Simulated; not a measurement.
TiNH4SClF2: several calculations on one system

Part 1: Relaxation

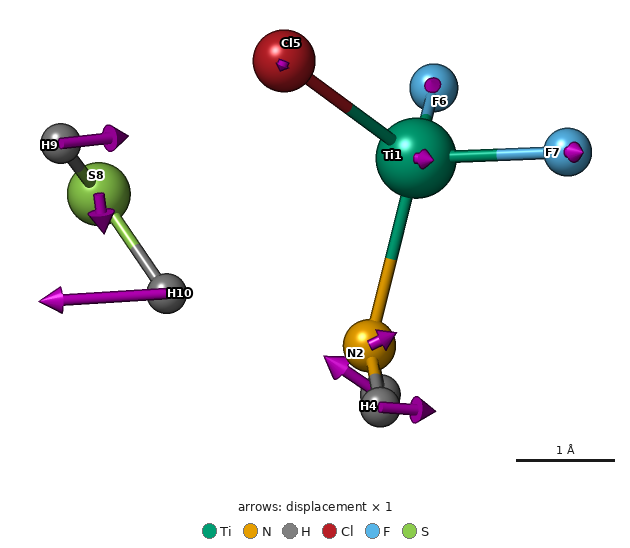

This is a relaxation of TiNH$_{4}$SClF$_{2}$. The starting structure is drawn; purple arrows show the displacements, at their true length. The two geometries are superimposed by the best rigid fit.

The picture is a ball-and-stick view, seen at a tilt.

The run was meant to prepare an end point of a later path (reaction) calculation, from a guessed geometry; whether the relaxed structure still is that end point isn't judged here.

All numbers below come from RKS PBE0-D4/def2-SVP.

The input:
```yaml
crystal:
  periodic: [false, false, false]
  atoms:
    - { symbol: Ti, position_ang: [0.00114, -0.140969, 0.13669] }
    - { symbol: "N", position_ang: [-0.06208, -0.191191, 2.120448] }
    - { symbol: H, position_ang: [-0.773378, 0.321557, 2.639482] }
    - { symbol: H, position_ang: [0.227635, -1.026942, 2.626806] }
    - { symbol: Cl, position_ang: [2.082005, -0.250354, -0.552367] }
    - { symbol: F, position_ang: [-0.960387, 1.145854, -0.476719] }
    - { symbol: F, position_ang: [-0.724516, -1.60636, -0.419278] }
    - { symbol: S, position_ang: [1.529812, 2.808325, 1.521109] }
    - { symbol: H, position_ang: [2.646531, 2.215426, 1.038252] }
    - { symbol: H, position_ang: [1.196738, 1.681754, 2.250378] }
basis:
  gaussian: { orbitals: def2-SVP }
hamiltonian:
  xc: pbe0
  dispersion: d4
relax:
  f_tol: 0.03
  max_steps: 50
output:
  orbitals: {}
```

Launched with:
```bash
dft run input.yaml --threads 4 --pin off --max-ram 5120MiB --backend cpu --events-out ev --progress --plain --runs-dir out
```

Question: Atoms of which element are displaced furthest, and by how much?

Answer: Hydrogen: up to 1.34 Å, against 0.44 Å for sulfur.

Question: What happened in the run?

Answer: H10 moves most after the best rigid fit: 1.34 Å. Largest moves by element: H 1.34 Å, S 0.44 Å, N 0.32 Å, F 0.24 Å, Ti 0.23 Å, Cl 0.12 Å. Some distances before and after: Ti1–S8 3.599 → 3.886 Å, Ti1–N2 1.985 → 1.821 Å, S8–H10 1.383 → 1.351 Å, Ti1–Cl5 2.195 → 2.223 Å. Bond angles that change, for instance: Cl5–Ti1–F6 117.1° → 107.4°, Ti1–N2–H4 120.5° → 128.3°, F6–Ti1–F7 106.6° → 114.1°. After 16 accepted moves (17 points after the start) the energy has fallen by 32.3 kJ/mol. The largest force component goes from 2.3 to 0.018 eV/Å. The line search rejected the trial step at point 11 of the run, counted from 0.

Limits of the set-up: the start holds two separate molecules, 2.3 Å apart at their closest, whose relative position is a soft coordinate.

Part 2: Relaxation

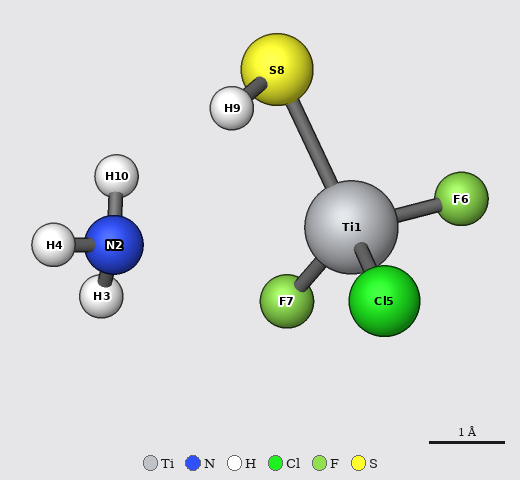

TiNH4SClF2, before the relaxation. The picture is a ball-and-stick view, seen at a tilt.

The run was meant to prepare an end point of a later path (reaction) calculation, from a guessed geometry; whether the relaxed structure still is that end point isn't judged here.

Computed with RKS PBE0-D4/def2-SVP.

The input:
```yaml
crystal:
  periodic: [false, false, false]
  atoms:
    - { symbol: Ti, position_ang: [0.30477, 0.580831, -0.462794] }
    - { symbol: "N", position_ang: [0.509031, -0.087957, 2.710356] }
    - { symbol: H, position_ang: [-0.341152, -0.646717, 2.749746] }
    - { symbol: H, position_ang: [1.045977, -0.288888, 3.551331] }
    - { symbol: Cl, position_ang: [2.00495, -0.692238, -0.909297] }
    - { symbol: F, position_ang: [-0.260547, 1.256886, -1.931108] }
    - { symbol: F, position_ang: [-1.038146, -0.276425, 0.21006] }
    - { symbol: S, position_ang: [0.899588, 2.491872, 0.801562] }
    - { symbol: H, position_ang: [1.826911, 1.714536, 1.409664] }
    - { symbol: H, position_ang: [0.212117, 0.9052, 2.755279] }
basis:
  gaussian: { orbitals: def2-SVP }
hamiltonian:
  xc: pbe0
  dispersion: d4
relax:
  f_tol: 0.03
  max_steps: 50
```

Launched with:
```bash
dft run input.yaml --threads 4 --pin off --max-ram 5120MiB --backend cpu --events-out ev --progress --plain --runs-dir out
```

### What does the optimiser find from here?

H4 moves most after the best rigid fit: 1.11 Å. By element the largest moves are H 1.11 Å, Cl 0.96 Å, F 0.59 Å, N 0.51 Å, Ti 0.46 Å, S 0.34 Å. Among the contacts that change: Ti1–H4 4.174 → 2.857 Å, Ti1–N2 3.249 → 2.287 Å, Ti1–H3 3.499 → 2.749 Å, Ti1–H10 3.236 → 2.856 Å. New bonds form, among them: Ti1–N2 (3.25 → 2.29 Å). Among the angles between lasting bonds that change: Ti1–S8–H9 87.0° → 101.3°, F6–Ti1–S8 102.8° → 89.0°, Cl5–Ti1–S8 112.7° → 120.5°. Among other motions, groups turn about Ti1–S8 by about 30°. Over 14 geometry steps the energy falls by 71.9 kJ/mol. Largest force component: 0.9 eV/Å at the start, 0.0057 eV/Å at the end.

The structure at the end:

```xyz
10

Ti    0.2823    0.5061   -0.0058
N     0.4858   -0.0263    2.2090
H     0.1405   -0.9829    2.3010
H     1.4477   -0.0262    2.5473
Cl    1.6019   -1.2663   -0.2522
F     0.1751    1.0720   -1.6378
F    -1.3912    0.1766    0.3580
S     1.1695    2.5553    0.6040
H     1.3276    2.3893    1.9337
H    -0.0757    0.5596    2.8276
```

The end point in the same view:

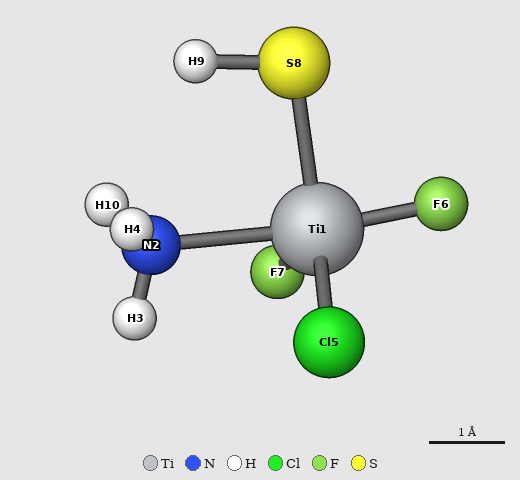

Limits of the set-up: the start holds two separate molecules, 2.3 Å apart at their closest, whose relative position is a soft coordinate.

Part 3: Path

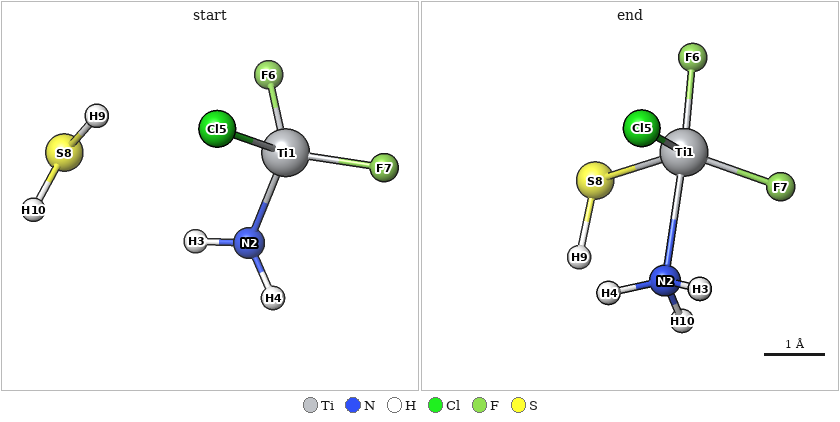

The two relaxed end points of a path for TiNH4SClF2, made up at the start of TiNH$_{2}$ClF$_{2}$ and H₂S. A ball-and-stick model, seen at a tilt.

These are results of RKS PBE0-D4/def2-SVP, not measurements.

Set-up: 5 movable images; climbing image; force threshold 0.05 eV/Å; iteration limit 60.

Start:
```xyz
10

Ti   -0.0514   -0.3565    0.0863
N    -0.2617   -0.3354    1.8950
H    -0.1184    0.5492    2.3900
H    -0.4410   -1.1188    2.5182
Cl    2.1141   -0.2379   -0.4000
F    -0.8088    1.0606   -0.5728
F    -0.7150   -1.8457   -0.4938
S     1.3172    2.7806    1.9264
H     1.8390    2.1942    0.8247
H     2.2894    2.2669    2.7110
```

End:
```xyz
10

Ti    0.2158    0.4310    0.0124
N     0.5871    0.0361    2.2342
H     0.3090   -0.9327    2.3979
H     1.5660    0.1125    2.5096
Cl    1.6269   -1.2706   -0.2259
F    -0.0261    0.8976   -1.6365
F    -1.4083    0.0232    0.4997
S     1.0078    2.5603    0.4567
H     1.2568    2.4785    1.7803
H     0.0286    0.6211    2.8563
```

**Predict the minimum-energy path and its barrier.**

The energy climbs by 53.5 kJ/mol to image 3 and then falls by 127.6 kJ/mol, so the end point sits at −74.1 kJ/mol. Breaking: S8–H10 (1.35 → 1.55 at the top → 3.24 Å). Forming: N2–H10 (3.73 → 1.43 at the top → 1.02 Å), Ti1–S8 (3.89 → 2.76 at the top → 2.31 Å). The band is converged. At the top, the vibrational analysis gives one imaginary mode (935i cm⁻¹), as a transition state must have.

Energies of the converged images:

| image | path (Å) | E (kJ/mol) |
| --- | --- | --- |
| 0 | 0.00 | 0.0 |
| 1 | 1.38 | 6.5 |
| 2 | 2.75 | 14.8 |
| 3 | 4.13 | 53.5 |
| 4 | 5.53 | -43.7 |
| 5 | 6.92 | -65.2 |
| 6 | 8.32 | -74.1 |

The geometry at the top of the path:

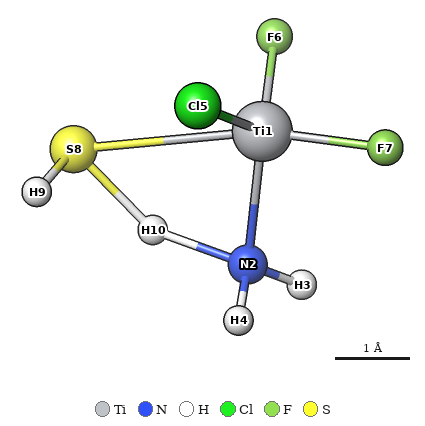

Limits of the set-up: the start holds two separate molecules, 2.7 Å apart at their closest, whose relative position is a soft coordinate.

The run took 4.9 min on 4 threads of Arm Neoverse V2, on a shared host, peak memory 0.26 GiB.
